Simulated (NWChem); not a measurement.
# SCl2O2 (charge +1): single-point calculation

- system: SCl2O2, charge +1, multiplicity 2
- method: PBE/cc-pVDZ, UKS (NWChem 7.3.0)

The run did not end well. The geometry is that of the parent species in another charge or spin state. The geometry comes from this level: PBE0-D4/def2-TZVP.

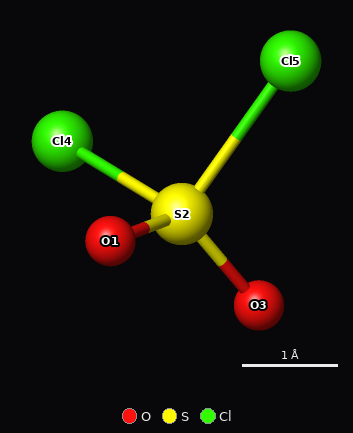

Figure 1. The input geometry (ball-and-stick view, seen at a tilt; atoms are numbered from 1 in the order of the input). Bond lengths as drawn: Cl–S 2.01 Å and O–S 1.42 Å.

The input:
```
start calc
memory 2200 mb
charge 1

geometry units angstroms noautosym nocenter noautoz
  O      0.866100     0.300300    -1.246600
  S     -0.068500     0.126800    -0.197800
  O     -1.381700     0.653700    -0.241000
  Cl    -0.209600    -1.845200     0.179900
  Cl     0.793700     0.764400     1.505600
end

basis "ao basis" spherical bse
  O library cc-pVDZ
  S library cc-pVDZ
  Cl library cc-pVDZ
end

dft
  xc xpbe96 cpbe96
  mult 2
  grid xfine
  convergence energy 1e-08
  maxiter 100
  mulliken
end

task dft energy
```

Launch command:
```bash
nwchem calc.nw > calc.out
```

What the program printed:
```
Northwest Computational Chemistry Package (NWChem) 7.3.0
             --------------------------------------------------------

           Job information
           ---------------

    nwchem branch   = 7.3.0
    use scalapack   = T
    input           = calc.nw
    prefix          = calc.
    data base       = ./calc.db
    status          = startup
    nproc           =        1

           Memory information
           ------------------

    heap     =     72089596 doubles =      550.0 Mbytes
    stack    =     72089601 doubles =      550.0 Mbytes
    global   =    144179200 doubles =     1100.0 Mbytes (distinct from heap & stack)
    total    =    288358397 doubles =     2200.0 Mbytes
    verify   = yes
    hardfail = no

           Directory information
           ---------------------

  0 permanent = .
  0 scratch   = .

                                NWChem Input Module
                                -------------------

 Scaling coordinates for geometry "geometry" by  1.889725989
 (inverse scale =  0.529177249)

                             Geometry "geometry" -> ""
                             -------------------------

 Output coordinates in angstroms (scale by  1.889725989 to convert to a.u.)

  No.       Tag          Charge          X              Y              Z
 ---- ---------------- ---------- -------------- -------------- --------------
    1 O                    8.0000     0.86610000     0.30030000    -1.24660000
    2 S                   16.0000    -0.06850000     0.12680000    -0.19780000
    3 O                    8.0000    -1.38170000     0.65370000    -0.24100000
    4 Cl                  17.0000    -0.20960000    -1.84520000     0.17990000
    5 Cl                  17.0000     0.79370000     0.76440000     1.50560000

      Atomic Mass
      -----------

      O                 15.994910
      S                 31.972070
      Cl                34.968850

 Effective nuclear repulsion energy (a.u.)     404.8661714827

            Nuclear Dipole moment (a.u.)
            ----------------------------
        X                 Y               Z
 ---------------- ---------------- ----------------
     8.8985307076   -16.4648045933    25.6774077602

            XYZ format geometry
            -------------------
     5
 geometry
 O                     0.86610000     0.30030000    -1.24660000
 S                    -0.06850000     0.12680000    -0.19780000
 O                    -1.38170000     0.65370000    -0.24100000
 Cl                   -0.20960000    -1.84520000     0.17990000
 Cl                    0.79370000     0.76440000     1.50560000

 ==============================================================================
                                internuclear distances
 ------------------------------------------------------------------------------
       center one      |      center two      | atomic units |  angstroms
 ------------------------------------------------------------------------------
    2 S                |   1 O                |     2.67485  |     1.41547
    3 O                |   2 S                |     2.67514  |     1.41562
    4 Cl               |   2 S                |     3.80363  |     2.01280
    5 Cl               |   2 S                |     3.80370  |     2.01283
 ------------------------------------------------------------------------------
                         number of included internuclear distances:          4
 ==============================================================================

 ==============================================================================
                                 internuclear angles
 ------------------------------------------------------------------------------
        center 1       |       center 2       |       center 3       |  degrees
 ------------------------------------------------------------------------------
    1 O                |   2 S                |   3 O                |   122.97
    1 O                |   2 S                |   4 Cl               |   107.78
    1 O                |   2 S                |   5 Cl               |   107.78
    3 O                |   2 S                |   4 Cl               |   107.78
    3 O                |   2 S                |   5 Cl               |   107.78
    4 Cl               |   2 S                |   5 Cl               |   100.46
 ------------------------------------------------------------------------------
                            number of included internuclear angles:          6
 ==============================================================================

                      Basis "ao basis" -> "" (spherical)
                      -----
  [basis functions not shown]

 Summary of "ao basis" -> "" (spherical)
 ------------------------------------------------------------------------------
       Tag                 Description            Shells   Functions and Types
 ---------------- ------------------------------  ------  ---------------------
 O                          cc-pVDZ                  6       14   3s2p1d
 S                          cc-pVDZ                  8       18   4s3p1d
 Cl                         cc-pVDZ                  8       18   4s3p1d

  pbe96 is a nonlocal functional; adding pw91lda local functional.

                                 NWChem DFT Module
                                 -----------------

 Summary of "ao basis" -> "ao basis" (spherical)
 ------------------------------------------------------------------------------
       Tag                 Description            Shells   Functions and Types
 ---------------- ------------------------------  ------  ---------------------
 O                          cc-pVDZ                  6       14   3s2p1d
 S                          cc-pVDZ                  8       18   4s3p1d
 Cl                         cc-pVDZ                  8       18   4s3p1d

  Caching 1-el integrals
  itol2e modified to match energy
  convergence criterion.
  tol_rho modified to match energy
  convergence criterion.

            General Information
            -------------------
          SCF calculation type: DFT
          Wavefunction type:  spin polarized.
          No. of atoms     :     5
          No. of electrons :    65
           Alpha electrons :    33
            Beta electrons :    32
          Charge           :     1
          Spin multiplicity:     2
          Use of symmetry is: off; symmetry adaption is: off
          Maximum number of iterations: 100
          AO basis - number of functions:    82
                     number of shells:    36
          Convergence on energy requested:  1.00D-08
          Convergence on density requested:  1.00D-05
          Convergence on gradient requested:  5.00D-04

              XC Information
              --------------
          PerdewBurkeErnzerhof Exchange Functional  1.000
            Perdew 1991 LDA Correlation Functional  1.000 local
           PerdewBurkeErnz. Correlation Functional  1.000 non-local

             Grid Information
             ----------------
          Grid used for XC integration:  xfine
          Radial quadrature: Mura-Knowles
          Angular quadrature: Lebedev.
          Tag              B.-S. Rad. Rad. Pts. Rad. Cut. Ang. Pts.
          ---              ---------- --------- --------- ---------
          O                   0.60      100           8.0      1454
          S                   1.00      125           8.0      1454
          Cl                  1.00      125          10.0      1454
          Grid pruning is: on
          Number of quadrature shells:   575
          Spatial weights used:  Erf1

          Convergence Information
          -----------------------
          Convergence aids based upon iterative change in
          total energy or number of iterations.
          Levelshifting, if invoked, occurs when the
          HOMO/LUMO gap drops below (HL_TOL):  1.00D-02
          DIIS, if invoked, will attempt to extrapolate
          using up to (NFOCK): 10 stored Fock matrices.

                    Damping( 0%)  Levelshifting(0.5)       DIIS
                  --------------- ------------------- ---------------
          dE  on:    start            ASAP                start
          dE off:    2 iters        100 iters           100 iters

      Screening Tolerance Information
      -------------------------------
          Density screening/tol_rho:  1.00D-11
          AO Gaussian exp screening on grid/accAOfunc:  18
          CD Gaussian exp screening on grid/accCDfunc:  20
          XC Gaussian exp screening on grid/accXCfunc:  20
          Schwarz screening/accCoul:  1.00D-09

      Superposition of Atomic Density Guess
      -------------------------------------

 Sum of atomic energies:       -1465.95500699

 Renormalizing density from      66.00 to     65

      Non-variational initial energy
      ------------------------------

 Total energy =   -1453.719815
 1-e energy   =   -2790.912196
 2-e energy   =     932.326209
 HOMO         =      -0.702883
 LUMO         =      -0.351540

   Time after variat. SCF:      2.8

     ---------------------------------------------
      Total Density - Mulliken Population Analysis
     ---------------------------------------------

    Atom       Charge   Shell Charges
 -----------   ------   -------------------------------------------------------
    1 O    8     8.65   2.00  0.92  0.93  3.06  1.72  0.02
    2 S   16    14.33   2.00  2.00  0.84  0.38  5.99  1.75  0.74  0.62
    3 O    8     8.65   2.00  0.92  0.93  3.06  1.72  0.02
    4 Cl  17    16.68   2.00  2.00  1.06  0.89  5.99  3.02  1.70  0.03
    5 Cl  17    16.68   2.00  2.00  1.06  0.89  5.99  3.02  1.70  0.03

     --------------------------------------------
      Spin Density - Mulliken Population Analysis
     --------------------------------------------

    Atom       Charge   Shell Charges
 -----------   ------   -------------------------------------------------------
    1 O    8     0.03  -0.00  0.00 -0.00  0.02  0.01  0.00
    2 S   16     0.00   0.00 -0.00  0.00  0.00  0.00  0.00  0.00  0.00
    3 O    8     0.03   0.00  0.00 -0.00  0.02  0.01  0.00
    4 Cl  17     0.47  -0.00  0.00  0.00 -0.00  0.00  0.31  0.16  0.00
    5 Cl  17     0.47  -0.00  0.00  0.00 -0.00  0.00  0.31  0.16  0.00
   Time prior to 1st pass:      2.8

 Grid_pts file          = ./calc.gridpts.0
 Record size in doubles =  12289        No. of grid_pts per rec  =   3070
 Max. records in memory =    301        Max. recs in file   = *********

           Memory utilization after 1st SCF pass:
           Heap Space remaining (MW):       34.83            34831092
          Stack Space remaining (MW):       72.09            72088748

   convergence    iter        energy       DeltaE   RMS-Dens  Diis-err    time
 ---------------- ----- ----------------- --------- --------- ---------  ------
 d= 0,ls=0.0,diis     1  -1467.6257769778 -1.87D+03  1.87D-02  6.30D-01    10.4
                                                     2.12D-02  6.43D-01
 d= 0,ls=0.0,diis     2  -1465.1608075856  2.46D+00  1.63D-02  6.16D+00    18.1
                                                     1.92D-02  5.48D+00
 d= 0,ls=0.5,diis     3  -1467.6988854542 -2.54D+00  2.74D-03  2.80D-01    25.3
                                                     2.69D-03  2.68D-01
 d= 0,ls=0.5,diis     4  -1467.8300183906 -1.31D-01  1.15D-03  3.58D-02    33.0
                                                     1.13D-03  3.44D-02
 d= 0,ls=0.5,diis     5  -1467.8491647230 -1.91D-02  5.80D-04  8.82D-03    40.6
                                                     6.09D-04  8.89D-03
  Resetting Diis
 d= 0,ls=0.5,diis     6  -1467.8544835871 -5.32D-03  3.10D-04  2.29D-03    48.6
                                                     3.91D-04  2.64D-03
 d= 0,ls=0.5,diis     7  -1467.8563759973 -1.89D-03  4.09D-04  7.45D-04    57.0
                                                     5.00D-04  1.09D-03
 d= 0,ls=0.5,diis     8  -1467.8572688290 -8.93D-04  1.52D-04  1.02D-03    65.2
                                                     2.91D-04  1.14D-03
 d= 0,ls=0.5,diis     9  -1467.8578949051 -6.26D-04  9.83D-05  4.75D-04    73.2
                                                     2.37D-04  5.55D-04
 d= 0,ls=0.5,diis    10  -1467.8583661119 -4.71D-04  8.45D-05  2.29D-04    81.2
                                                     2.12D-04  3.18D-04
 d= 0,ls=0.5,diis    11  -1467.8587393545 -3.73D-04  9.33D-05  6.49D-05    89.2
                                                     1.95D-04  1.69D-04
 d= 0,ls=0.5,diis    12  -1467.8590286253 -2.89D-04  6.88D-05  6.29D-06    97.3
                                                     1.78D-04  1.27D-04
 d= 0,ls=0.5,diis    13  -1467.8592584772 -2.30D-04  7.83D-05  4.58D-06   105.4
                                                     1.65D-04  1.21D-04
 d= 0,ls=0.5,diis    14  -1467.8594383782 -1.80D-04  8.16D-05  4.16D-05   113.5
                                                     1.51D-04  1.52D-04
 d= 0,ls=0.5,diis    15  -1467.8595736498 -1.35D-04  5.21D-05  1.10D-04   121.7
                                                     1.36D-04  2.01D-04
 d= 0,ls=0.5,diis    16  -1467.8597048187 -1.31D-04  7.61D-05  1.31D-04   129.7
                                                     1.25D-04  2.13D-04
 d= 0,ls=0.5,diis    17  -1467.8597634215 -5.86D-05  5.56D-05  2.56D-04   138.0
                                                     1.33D-04  3.08D-04
 d= 0,ls=0.5,diis    18  -1467.8599829009 -2.19D-04  5.68D-05  3.33D-05   146.0
                                                     1.09D-04  1.03D-04
 d= 0,ls=0.5,diis    19  -1467.8600530104 -7.01D-05  5.92D-05  9.15D-05   154.2
                                                     9.97D-05  1.38D-04
 d= 0,ls=0.5,diis    20  -1467.8600911046 -3.81D-05  4.85D-05  1.75D-04   162.4
                                                     8.89D-05  1.93D-04
 d= 0,ls=0.5,diis    21  -1467.8601212281 -3.01D-05  2.75D-05  2.50D-04   170.8
                                                     8.15D-05  2.48D-04
 d= 0,ls=0.5,diis    22  -1467.8601782930 -5.71D-05  1.50D-05  2.45D-04   179.0
                                                     7.69D-05  2.39D-04
 d= 0,ls=0.5,diis    23  -1467.8602466125 -6.83D-05  1.43D-05  2.06D-04   186.8
                                                     7.04D-05  2.03D-04
 d= 0,ls=0.5,diis    24  -1467.8603005137 -5.39D-05  1.01D-05  1.84D-04   194.5
                                                     6.52D-05  1.80D-04
 d= 0,ls=0.5,diis    25  -1467.8603494321 -4.89D-05  1.78D-05  1.60D-04   202.3
                                                     5.92D-05  1.58D-04
 d= 0,ls=0.5,diis    26  -1467.8603772863 -2.79D-05  1.32D-05  1.67D-04   210.2
                                                     5.38D-05  1.61D-04
 d= 0,ls=0.5,diis    27  -1467.8604042250 -2.69D-05  7.88D-06  1.65D-04   218.5
                                                     4.99D-05  1.60D-04
 d= 0,ls=0.5,diis    28  -1467.8604338524 -2.96D-05  8.06D-06  1.52D-04   226.8
                                                     4.57D-05  1.48D-04
 d= 0,ls=0.5,diis    29  -1467.8604571206 -2.33D-05  4.74D-06  1.43D-04   235.0
                                                     4.25D-05  1.42D-04
 d= 0,ls=0.5,diis    30  -1467.8604810681 -2.39D-05  8.86D-06  1.29D-04   243.4
                                                     3.92D-05  1.29D-04
 d= 0,ls=0.5,diis    31  -1467.8604975118 -1.64D-05  1.20D-05  1.27D-04   251.5
                                                     3.57D-05  1.24D-04
 d= 0,ls=0.5,diis    32  -1467.8605070166 -9.50D-06  1.15D-05  1.36D-04   259.4
                                                     3.26D-05  1.27D-04
 d= 0,ls=0.5,diis    33  -1467.8605138147 -6.80D-06  4.24D-06  1.45D-04   267.0
                                                     3.07D-05  1.32D-04
 d= 0,ls=0.5,diis    34  -1467.8605307210 -1.69D-05  4.29D-06  1.29D-04   274.4
                                                     2.98D-05  1.19D-04
 d= 0,ls=0.5,diis    35  -1467.8605515113 -2.08D-05  3.77D-06  1.05D-04   281.9
                                                     2.82D-05  9.81D-05
```

Outcome:

- outcome: stopped at the time limit
- basis functions: 82
- hardware: 1 thread of AMD EPYC (Zen 3), 16 GiB of memory available, shared host
- wall time: 4.8 min
- peak memory: 0.11 GiB

Diagnosis:

The run was cut off by its time limit, so the output is incomplete.
